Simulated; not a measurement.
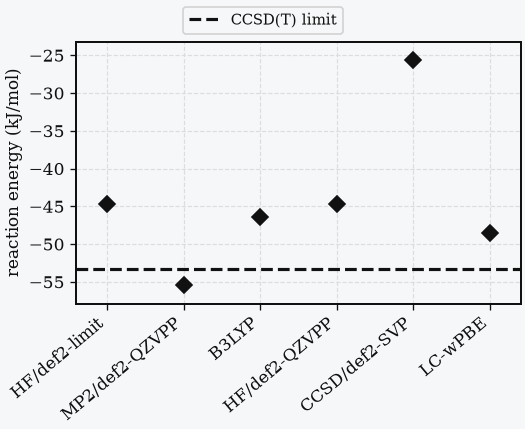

Electronic reaction energy of CH₅NZn (C[NH][ZnH]) + CHF₃S (FC(F)(F)S) → C₂H₃F₃S (CSC(F)(F)F) + ZnNH₃ ([NH2][ZnH]) (SMILES in brackets) at several levels (functionals in def2-TZVPP unless a basis is named), isolated molecules at PBE0-D4 triple-zeta geometries, minima by their frequencies, no zero-point or thermal terms. The line is frozen-core CCSD(T) at the basis limit (MP2 extrapolated from triple and quadruple zeta, plus CCSD(T) less MP2 in a smaller set). Choice of cores on heavy atoms: Zn/Cu 3s3p. The distance of MP2/def2-QZVPP and CCSD/def2-SVP to the limit includes basis error. The limit lies 5.1 kJ/mol from CCSD(T)/def2-TZVPP, so the line itself is uncertain by a part of that.

**What range do the values span, the line included?**

From −55.5 kJ/mol (MP2/def2-QZVPP) to −25.6 kJ/mol (CCSD/def2-SVP).

**What do zero-point energy and temperature add?**

Zero-point change 2.1 kJ/mol; at 298.15 K and 1 bar the CCSD(T) limit plus thermal terms gives an enthalpy of reaction of −50.7 and a free energy of −47.8 kJ/mol (harmonic PBE0-D4 modes, ideal gas).

Known limits of this run: no scalar relativity up to krypton.
